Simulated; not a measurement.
# ZrC/YN/ZrC, plane by plane

A film of YN between ZrC on both sides, with empty space beyond the electrodes. The atoms were relaxed with PBE.

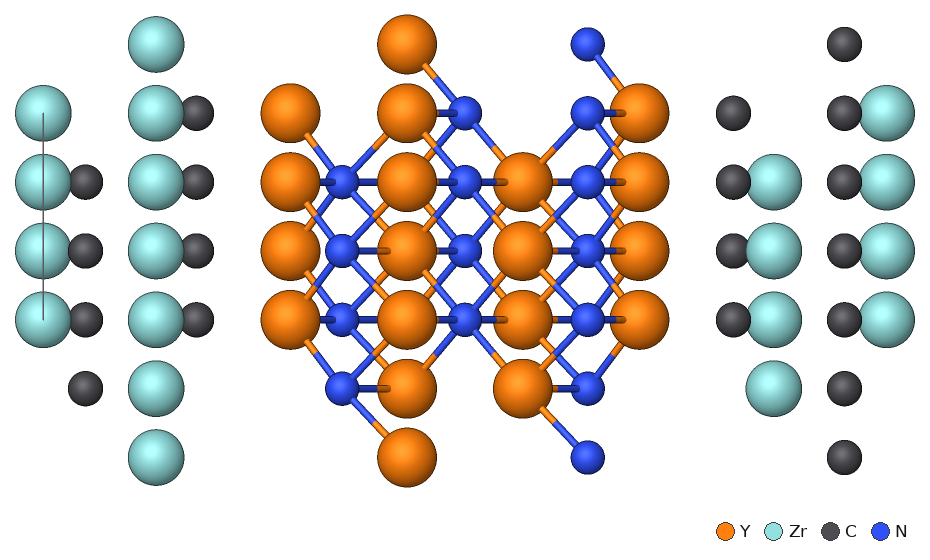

YN has the rock-salt structure here. Left to right the picture shows four planes of ZrC, seven planes that each hold Y or N, and four planes of ZrC. From its first to its last plane the YN film measures 8.44 Å. On both sides the electrode's nearest plane stands 2.27 Å away. To share one net in the plane, the materials are stretched (+) or compressed (−) along the interface: YN by −4.1 %.

```
plane  atoms  distance to the next (Å)
    1   1 Zr                      1.02
    2    1 C                      1.71
    3   1 Zr                      0.98
    4    1 C                      2.27
    5    1 Y                      1.25
    6    1 N                      1.57
    7    1 Y                      1.40
    8    1 N                      1.40
    9    1 Y                      1.57
   10    1 N                      1.25
   11    1 Y                      2.27
   12    1 C                      0.98
   13   1 Zr                      1.71
   14    1 C                      1.02
   15   1 Zr
```

The run (relaxation of atoms, PBE, Y4Zr4C4N3, 15 atoms, k-mesh 8×8×1, cutoff 420 eV) took 47 s on 4 threads of Arm Neoverse V2, shared host.
